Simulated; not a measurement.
**GaNH3Cl: molecular dynamics (part 1 of 3)**

System: GaNH3Cl.
Method: RKS PBE-D4/def2-SVP.

It belongs to a series of runs on one base structure; here: dynamics from the highest image of the converged band. Figures and captions count atoms from 1; the log counts them from 0 in places.

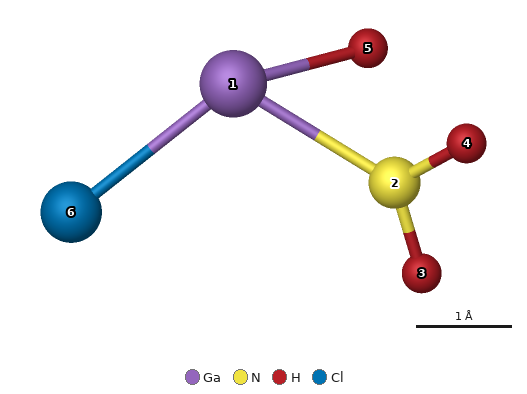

Fig. 1: The structure as given in the input (ball-and-stick view, seen on its broad side; atoms are numbered from 1 in the order of the input). Sticks mark near contacts. Bond lengths as drawn: Cl–Ga 2.20 Å, Ga–H 1.67 Å, Ga–N 1.99 Å and H–N 1.03 to 1.04 Å.

**The input**
```yaml
crystal:
  periodic: [false, false, false]
  atoms:
    - { symbol: Ga, position_ang: [0.434085, 0.49359, -0.297721] }
    - { symbol: "N", position_ang: [1.013659, -0.049484, 1.528223] }
    - { symbol: H, position_ang: [0.62395, -0.63451, 2.291325] }
    - { symbol: H, position_ang: [1.796917, 0.505043, 1.906814] }
    - { symbol: H, position_ang: [1.813561, -0.348024, 0.12855] }
    - { symbol: Cl, position_ang: [-1.698971, 0.033386, -0.56949] }
basis:
  gaussian: { orbitals: def2-SVP }
hamiltonian:
  xc: pbe
  dispersion: d4
md:
  timestep: 0.5
  n_steps: 200
  ensemble: nve
  temperature: 300.0
  initial_velocities: maxwell_boltzmann
  seed: 7567
```

Run on 1 thread of Arm Neoverse V1, 24 GiB of memory available, shared host.

Run as:
```bash
dft run input.yaml --threads 1 --pin off --max-ram 2048MiB --backend cpu --events-out ev --progress --plain --runs-dir out
```

**Log**
```
Engine: dft, aarch64-unknown-linux-gnu
Functional definition: PBE
  parameter kappa = 0.804
  parameter beta = 0.06672455060314922
  exchange = pbe_x(kappa = kappa, mu = beta*pi^2/3)
  correlation = pbe_c(beta = beta)
896 factors; their error is unknown
mean field evaluation 1: about -66400.8600 eV, gradient 7.3e1 eV
mean field evaluation 2: about -66318.3479 eV, gradient 1.6e2 eV
mean field evaluation 4: about -66408.5561 eV, gradient 3.5e1 eV
mean field evaluation 8: about -66412.6162 eV, gradient 3.3e-1 eV
mean field evaluation 16: about -66412.5722 eV, gradient 7.5e-4 eV
mean field -66412.57218563 eV, -2440.6170117635 hartree, gradient 4.2e-5 eV, S^2 0.000000; 0 other end points of the search recorded, 0 dependent functions left out
the calculation of the forces begins
reference -66412.57221948 eV, -2440.6170130078 hartree; 29, 29 occupied and 50, 50 virtual orbitals, 896 factors
md step     0: t =     0.00 fs  T =   300.0 K  F+E_penalty+E_count = -66412.67995950 eV  E_kin = 0.155112 eV  conserved = -66412.52484750 eV  (29 SCF iters)
these checks for a lower state are left out or cut short: starts, cluster_reference, orbital_swaps, neighbouring_geometries, increment
896 factors; their error is unknown
mean field -66412.57013392 eV, -2440.6169363646 hartree, gradient 1.1e-5 eV, S^2 0.000000; 0 other end points of the search recorded, 0 dependent functions left out
the calculation of the forces begins
reference -66412.57016781 eV, -2440.6169376101 hartree; 29, 29 occupied and 50, 50 virtual orbitals, 896 factors
md step     1: t =     0.50 fs  T =   296.3 K  F+E_penalty+E_count = -66412.67800668 eV  E_kin = 0.153224 eV  conserved = -66412.52478317 eV  (31 SCF iters)
[... from here on the SCF iterations and repeated set-up lines of each step are left out, up to the last step ...]
md step     2: t =     1.00 fs  T =   287.0 K  F+E_penalty+E_count = -66412.67303220 eV  E_kin = 0.148383 eV  conserved = -66412.52464931 eV  (31 SCF iters)
md step     3: t =     1.50 fs  T =   275.8 K  F+E_penalty+E_count = -66412.66709425 eV  E_kin = 0.142594 eV  conserved = -66412.52449989 eV  (31 SCF iters)
md step     4: t =     2.00 fs  T =   267.2 K  F+E_penalty+E_count = -66412.66253274 eV  E_kin = 0.138151 eV  conserved = -66412.52438188 eV  (31 SCF iters)
md step     5: t =     2.50 fs  T =   264.8 K  F+E_penalty+E_count = -66412.66121669 eV  E_kin = 0.136891 eV  conserved = -66412.52432564 eV  (31 SCF iters)
md step     6: t =     3.00 fs  T =   270.2 K  F+E_penalty+E_count = -66412.66404540 eV  E_kin = 0.139702 eV  conserved = -66412.52434292 eV  (31 SCF iters)
md step     7: t =     3.50 fs  T =   283.0 K  F+E_penalty+E_count = -66412.67075298 eV  E_kin = 0.146326 eV  conserved = -66412.52442680 eV  (31 SCF iters)
md step     8: t =     4.00 fs  T =   300.7 K  F+E_penalty+E_count = -66412.68002261 eV  E_kin = 0.155471 eV  conserved = -66412.52455207 eV  (29 SCF iters)
md step     9: t =     4.50 fs  T =   319.6 K  F+E_penalty+E_count = -66412.68990539 eV  E_kin = 0.165230 eV  conserved = -66412.52467577 eV  (30 SCF iters)
md step    10: t =     5.00 fs  T =   336.1 K  F+E_penalty+E_count = -66412.69851312 eV  E_kin = 0.173768 eV  conserved = -66412.52474462 eV  (30 SCF iters)
md step    11: t =     5.50 fs  T =   348.4 K  F+E_penalty+E_count = -66412.70485340 eV  E_kin = 0.180141 eV  conserved = -66412.52471280 eV  (30 SCF iters)
md step    12: t =     6.00 fs  T =   357.7 K  F+E_penalty+E_count = -66412.70951679 eV  E_kin = 0.184947 eV  conserved = -66412.52456974 eV  (30 SCF iters)
md step    13: t =     6.50 fs  T =   368.3 K  F+E_penalty+E_count = -66412.71480102 eV  E_kin = 0.190440 eV  conserved = -66412.52436101 eV  (30 SCF iters)
md step    14: t =     7.00 fs  T =   386.4 K  F+E_penalty+E_count = -66412.72397782 eV  E_kin = 0.199798 eV  conserved = -66412.52417949 eV  (30 SCF iters)
md step    15: t =     7.50 fs  T =   417.3 K  F+E_penalty+E_count = -66412.73987396 eV  E_kin = 0.215758 eV  conserved = -66412.52411546 eV  (29 SCF iters, 3 dispersion substeps)
md step    16: t =     8.00 fs  T =   462.9 K  F+E_penalty+E_count = -66412.76352159 eV  E_kin = 0.239326 eV  conserved = -66412.52419583 eV  (29 SCF iters, 3 dispersion substeps)
md step    17: t =     8.50 fs  T =   521.0 K  F+E_penalty+E_count = -66412.79376301 eV  E_kin = 0.269398 eV  conserved = -66412.52436489 eV  (30 SCF iters, 3 dispersion substeps)
md step    18: t =     9.00 fs  T =   587.1 K  F+E_penalty+E_count = -66412.82808650 eV  E_kin = 0.303562 eV  conserved = -66412.52452406 eV  (30 SCF iters, 3 dispersion substeps)
md step    19: t =     9.50 fs  T =   656.6 K  F+E_penalty+E_count = -66412.86410946 eV  E_kin = 0.339514 eV  conserved = -66412.52459534 eV  (29 SCF iters, 3 dispersion substeps)
md step    20: t =    10.00 fs  T =   727.6 K  F+E_penalty+E_count = -66412.90078107 eV  E_kin = 0.376223 eV  conserved = -66412.52455828 eV  (30 SCF iters, 3 dispersion substeps)
md step    21: t =    10.50 fs  T =   801.3 K  F+E_penalty+E_count = -66412.93874377 eV  E_kin = 0.414301 eV  conserved = -66412.52444245 eV  (29 SCF iters, 3 dispersion substeps)
md step    22: t =    11.00 fs  T =   881.2 K  F+E_penalty+E_count = -66412.97990771 eV  E_kin = 0.455606 eV  conserved = -66412.52430168 eV  (28 SCF iters, 3 dispersion substeps)
md step    23: t =    11.50 fs  T =   971.8 K  F+E_penalty+E_count = -66413.02662485 eV  E_kin = 0.502436 eV  conserved = -66412.52418847 eV  (29 SCF iters, 3 dispersion substeps)
md step    24: t =    12.00 fs  T =  1076.7 K  F+E_penalty+E_count = -66413.08085573 eV  E_kin = 0.556715 eV  conserved = -66412.52414059 eV  (29 SCF iters, 3 dispersion substeps)
md step    25: t =    12.50 fs  T =  1197.9 K  F+E_penalty+E_count = -66413.14355502 eV  E_kin = 0.619378 eV  conserved = -66412.52417729 eV  (29 SCF iters, 3 dispersion substeps)
md step    26: t =    13.00 fs  T =  1334.6 K  F+E_penalty+E_count = -66413.21435556 eV  E_kin = 0.690057 eV  conserved = -66412.52429893 eV  (29 SCF iters, 3 dispersion substeps)
md step    27: t =    13.50 fs  T =  1483.6 K  F+E_penalty+E_count = -66413.29156726 eV  E_kin = 0.767081 eV  conserved = -66412.52448614 eV  (29 SCF iters, 3 dispersion substeps)
md step    28: t =    14.00 fs  T =  1639.7 K  F+E_penalty+E_count = -66413.37249981 eV  E_kin = 0.847800 eV  conserved = -66412.52469956 eV  (29 SCF iters, 3 dispersion substeps)
md step    29: t =    14.50 fs  T =  1797.2 K  F+E_penalty+E_count = -66413.45409729 eV  E_kin = 0.929212 eV  conserved = -66412.52488558 eV  (29 SCF iters, 3 dispersion substeps)
md step    30: t =    15.00 fs  T =  1951.1 K  F+E_penalty+E_count = -66413.53378519 eV  E_kin = 1.008794 eV  conserved = -66412.52499114 eV  (29 SCF iters, 3 dispersion substeps)
md step    31: t =    15.50 fs  T =  2099.0 K  F+E_penalty+E_count = -66413.61028110 eV  E_kin = 1.085292 eV  conserved = -66412.52498941 eV  (28 SCF iters, 3 dispersion substeps)
md step    32: t =    16.00 fs  T =  2241.7 K  F+E_penalty+E_count = -66413.68396580 eV  E_kin = 1.159058 eV  conserved = -66412.52490745 eV  (29 SCF iters, 3 dispersion substeps)
md step    33: t =    16.50 fs  T =  2382.0 K  F+E_penalty+E_count = -66413.75642504 eV  E_kin = 1.231596 eV  conserved = -66412.52482900 eV  (29 SCF iters, 3 dispersion substeps)
md step    34: t =    17.00 fs  T =  2522.7 K  F+E_penalty+E_count = -66413.82917208 eV  E_kin = 1.304324 eV  conserved = -66412.52484854 eV  (29 SCF iters, 3 dispersion substeps)
md step    35: t =    17.50 fs  T =  2663.7 K  F+E_penalty+E_count = -66413.90222642 eV  E_kin = 1.377219 eV  conserved = -66412.52500725 eV  (29 SCF iters, 3 dispersion substeps)
md step    36: t =    18.00 fs  T =  2801.0 K  F+E_penalty+E_count = -66413.97350636 eV  E_kin = 1.448247 eV  conserved = -66412.52525970 eV  (29 SCF iters, 3 dispersion substeps)
md step    37: t =    18.50 fs  T =  2928.2 K  F+E_penalty+E_count = -66414.03951116 eV  E_kin = 1.514007 eV  conserved = -66412.52550367 eV  (29 SCF iters, 3 dispersion substeps)
md step    38: t =    19.00 fs  T =  3038.8 K  F+E_penalty+E_count = -66414.09684598 eV  E_kin = 1.571197 eV  conserved = -66412.52564890 eV  (29 SCF iters, 3 dispersion substeps)
md step    39: t =    19.50 fs  T =  3129.2 K  F+E_penalty+E_count = -66414.14359886 eV  E_kin = 1.617935 eV  conserved = -66412.52566390 eV  (28 SCF iters, 3 dispersion substeps)
md step    40: t =    20.00 fs  T =  3199.5 K  F+E_penalty+E_count = -66414.17986110 eV  E_kin = 1.654287 eV  conserved = -66412.52557431 eV  (28 SCF iters, 3 dispersion substeps)
md step    41: t =    20.50 fs  T =  3253.0 K  F+E_penalty+E_count = -66414.20736725 eV  E_kin = 1.681932 eV  conserved = -66412.52543476 eV  (29 SCF iters, 3 dispersion substeps)
md step    42: t =    21.00 fs  T =  3294.4 K  F+E_penalty+E_count = -66414.22865521 eV  E_kin = 1.703354 eV  conserved = -66412.52530163 eV  (28 SCF iters, 3 dispersion substeps)
md step    43: t =    21.50 fs  T =  3328.5 K  F+E_penalty+E_count = -66414.24617591 eV  E_kin = 1.720961 eV  conserved = -66412.52521537 eV  (28 SCF iters, 3 dispersion substeps)
md step    44: t =    22.00 fs  T =  3358.4 K  F+E_penalty+E_count = -66414.26162357 eV  E_kin = 1.736426 eV  conserved = -66412.52519720 eV  (29 SCF iters, 3 dispersion substeps)
md step    45: t =    22.50 fs  T =  3385.3 K  F+E_penalty+E_count = -66414.27557954 eV  E_kin = 1.750331 eV  conserved = -66412.52524833 eV  (29 SCF iters, 3 dispersion substeps)
md step    46: t =    23.00 fs  T =  3408.1 K  F+E_penalty+E_count = -66414.28748301 eV  E_kin = 1.762131 eV  conserved = -66412.52535158 eV  (28 SCF iters, 3 dispersion substeps)
md step    47: t =    23.50 fs  T =  3424.2 K  F+E_penalty+E_count = -66414.29591759 eV  E_kin = 1.770448 eV  conserved = -66412.52546942 eV  (27 SCF iters, 3 dispersion substeps)
md step    48: t =    24.00 fs  T =  3430.4 K  F+E_penalty+E_count = -66414.29921512 eV  E_kin = 1.773665 eV  conserved = -66412.52554963 eV  (27 SCF iters, 3 dispersion substeps)
md step    49: t =    24.50 fs  T =  3424.7 K  F+E_penalty+E_count = -66414.29627389 eV  E_kin = 1.770732 eV  conserved = -66412.52554201 eV  (27 SCF iters, 3 dispersion substeps)
md step    50: t =    25.00 fs  T =  3407.7 K  F+E_penalty+E_count = -66414.28731928 eV  E_kin = 1.761893 eV  conserved = -66412.52542647 eV  (27 SCF iters, 3 dispersion substeps)
md step    51: t =    25.50 fs  T =  3382.6 K  F+E_penalty+E_count = -66414.27417813 eV  E_kin = 1.748939 eV  conserved = -66412.52523904 eV  (26 SCF iters, 3 dispersion substeps)
md step    52: t =    26.00 fs  T =  3354.9 K  F+E_penalty+E_count = -66414.25969402 eV  E_kin = 1.734625 eV  conserved = -66412.52506861 eV  (26 SCF iters, 3 dispersion substeps)
md step    53: t =    26.50 fs  T =  3329.3 K  F+E_penalty+E_count = -66414.24637421 eV  E_kin = 1.721365 eV  conserved = -66412.52500871 eV  (27 SCF iters, 3 dispersion substeps)
md step    54: t =    27.00 fs  T =  3307.1 K  F+E_penalty+E_count = -66414.23500377 eV  E_kin = 1.709913 eV  conserved = -66412.52509087 eV  (27 SCF iters, 3 dispersion substeps)
md step    55: t =    27.50 fs  T =  3285.9 K  F+E_penalty+E_count = -66414.22418746 eV  E_kin = 1.698927 eV  conserved = -66412.52526017 eV  (27 SCF iters, 3 dispersion substeps)
md step    56: t =    28.00 fs  T =  3260.4 K  F+E_penalty+E_count = -66414.21117850 eV  E_kin = 1.685762 eV  conserved = -66412.52541624 eV  (27 SCF iters, 3 dispersion substeps)
md step    57: t =    28.50 fs  T =  3225.9 K  F+E_penalty+E_count = -66414.19339524 eV  E_kin = 1.667914 eV  conserved = -66412.52548140 eV  (27 SCF iters, 3 dispersion substeps)
md step    58: t =    29.00 fs  T =  3180.0 K  F+E_penalty+E_count = -66414.16962584 eV  E_kin = 1.644187 eV  conserved = -66412.52543846 eV  (28 SCF iters, 3 dispersion substeps)
md step    59: t =    29.50 fs  T =  3123.6 K  F+E_penalty+E_count = -66414.14033454 eV  E_kin = 1.615012 eV  conserved = -66412.52532249 eV  (27 SCF iters, 3 dispersion substeps)
md step    60: t =    30.00 fs  T =  3059.7 K  F+E_penalty+E_count = -66414.10715829 eV  E_kin = 1.581971 eV  conserved = -66412.52518766 eV  (27 SCF iters, 3 dispersion substeps)
md step    61: t =    30.50 fs  T =  2992.0 K  F+E_penalty+E_count = -66414.07206752 eV  E_kin = 1.546987 eV  conserved = -66412.52508073 eV  (27 SCF iters, 3 dispersion substeps)
md step    62: t =    31.00 fs  T =  2923.5 K  F+E_penalty+E_count = -66414.03660706 eV  E_kin = 1.511577 eV  conserved = -66412.52503002 eV  (27 SCF iters, 3 dispersion substeps)
md step    63: t =    31.50 fs  T =  2855.4 K  F+E_penalty+E_count = -66414.00141693 eV  E_kin = 1.476373 eV  conserved = -66412.52504393 eV  (27 SCF iters, 3 dispersion substeps)
md step    64: t =    32.00 fs  T =  2786.9 K  F+E_penalty+E_count = -66413.96607210 eV  E_kin = 1.440957 eV  conserved = -66412.52511470 eV  (27 SCF iters, 3 dispersion substeps)
md step    65: t =    32.50 fs  T =  2715.4 K  F+E_penalty+E_count = -66413.92921030 eV  E_kin = 1.403995 eV  conserved = -66412.52521555 eV  (27 SCF iters, 3 dispersion substeps)
md step    66: t =    33.00 fs  T =  2637.4 K  F+E_penalty+E_count = -66413.88896287 eV  E_kin = 1.363659 eV  conserved = -66412.52530370 eV  (28 SCF iters, 3 dispersion substeps)
md step    67: t =    33.50 fs  T =  2549.8 K  F+E_penalty+E_count = -66413.84365288 eV  E_kin = 1.318327 eV  conserved = -66412.52532593 eV  (27 SCF iters, 3 dispersion substeps)
md step    68: t =    34.00 fs  T =  2451.3 K  F+E_penalty+E_count = -66413.79263448 eV  E_kin = 1.267398 eV  conserved = -66412.52523664 eV  (27 SCF iters, 3 dispersion substeps)
md step    69: t =    34.50 fs  T =  2344.0 K  F+E_penalty+E_count = -66413.73695317 eV  E_kin = 1.211917 eV  conserved = -66412.52503641 eV  (27 SCF iters, 3 dispersion substeps)
md step    70: t =    35.00 fs  T =  2233.0 K  F+E_penalty+E_count = -66413.67933588 eV  E_kin = 1.154557 eV  conserved = -66412.52477904 eV  (28 SCF iters, 3 dispersion substeps)
md step    71: t =    35.50 fs  T =  2125.1 K  F+E_penalty+E_count = -66413.62331485 eV  E_kin = 1.098748 eV  conserved = -66412.52456660 eV  (28 SCF iters, 3 dispersion substeps)
md step    72: t =    36.00 fs  T =  2025.5 K  F+E_penalty+E_count = -66413.57173003 eV  E_kin = 1.047251 eV  conserved = -66412.52447859 eV  (29 SCF iters, 3 dispersion substeps)
md step    73: t =    36.50 fs  T =  1936.1 K  F+E_penalty+E_count = -66413.52555204 eV  E_kin = 1.001034 eV  conserved = -66412.52451756 eV  (28 SCF iters, 3 dispersion substeps)
md step    74: t =    37.00 fs  T =  1855.2 K  F+E_penalty+E_count = -66413.48384082 eV  E_kin = 0.959226 eV  conserved = -66412.52461506 eV  (28 SCF iters, 3 dispersion substeps)
md step    75: t =    37.50 fs  T =  1779.6 K  F+E_penalty+E_count = -66413.44479802 eV  E_kin = 0.920116 eV  conserved = -66412.52468212 eV  (29 SCF iters, 3 dispersion substeps)
md step    76: t =    38.00 fs  T =  1706.7 K  F+E_penalty+E_count = -66413.40712532 eV  E_kin = 0.882455 eV  conserved = -66412.52467005 eV  (29 SCF iters, 3 dispersion substeps)
md step    77: t =    38.50 fs  T =  1636.6 K  F+E_penalty+E_count = -66413.37078796 eV  E_kin = 0.846197 eV  conserved = -66412.52459062 eV  (29 SCF iters, 3 dispersion substeps)
md step    78: t =    39.00 fs  T =  1571.2 K  F+E_penalty+E_count = -66413.33687726 eV  E_kin = 0.812386 eV  conserved = -66412.52449168 eV  (29 SCF iters, 3 dispersion substeps)
md step    79: t =    39.50 fs  T =  1513.4 K  F+E_penalty+E_count = -66413.30690568 eV  E_kin = 0.782485 eV  conserved = -66412.52442047 eV  (29 SCF iters, 3 dispersion substeps)
md step    80: t =    40.00 fs  T =  1465.4 K  F+E_penalty+E_count = -66413.28205507 eV  E_kin = 0.757651 eV  conserved = -66412.52440444 eV  (29 SCF iters, 3 dispersion substeps)
md step    81: t =    40.50 fs  T =  1427.8 K  F+E_penalty+E_count = -66413.26270007 eV  E_kin = 0.738250 eV  conserved = -66412.52444998 eV  (29 SCF iters, 3 dispersion substeps)
md step    82: t =    41.00 fs  T =  1399.7 K  F+E_penalty+E_count = -66413.24826314 eV  E_kin = 0.723713 eV  conserved = -66412.52455018 eV  (29 SCF iters, 3 dispersion substeps)
md step    83: t =    41.50 fs  T =  1378.3 K  F+E_penalty+E_count = -66413.23732006 eV  E_kin = 0.712638 eV  conserved = -66412.52468244 eV  (28 SCF iters, 3 dispersion substeps)
md step    84: t =    42.00 fs  T =  1359.9 K  F+E_penalty+E_count = -66413.22792679 eV  E_kin = 0.703110 eV  conserved = -66412.52481636 eV  (29 SCF iters, 3 dispersion substeps)
md step    85: t =    42.50 fs  T =  1340.7 K  F+E_penalty+E_count = -66413.21812253 eV  E_kin = 0.693211 eV  conserved = -66412.52491138 eV  (28 SCF iters, 3 dispersion substeps)
md step    86: t =    43.00 fs  T =  1318.3 K  F+E_penalty+E_count = -66413.20656473 eV  E_kin = 0.681635 eV  conserved = -66412.52492992 eV  (29 SCF iters, 3 dispersion substeps)
md step    87: t =    43.50 fs  T =  1292.4 K  F+E_penalty+E_count = -66413.19310133 eV  E_kin = 0.668245 eV  conserved = -66412.52485648 eV  (28 SCF iters, 3 dispersion substeps)
md step    88: t =    44.00 fs  T =  1265.4 K  F+E_penalty+E_count = -66413.17897314 eV  E_kin = 0.654255 eV  conserved = -66412.52471858 eV  (29 SCF iters, 3 dispersion substeps)
```

Cost: the PBE-D4/def2-SVP dynamics run behind this (6 atoms in its input) took 6.6 min of wall time on one thread of Arm Neoverse V1. The machine was shared, so the time is rough. The program was a development build.
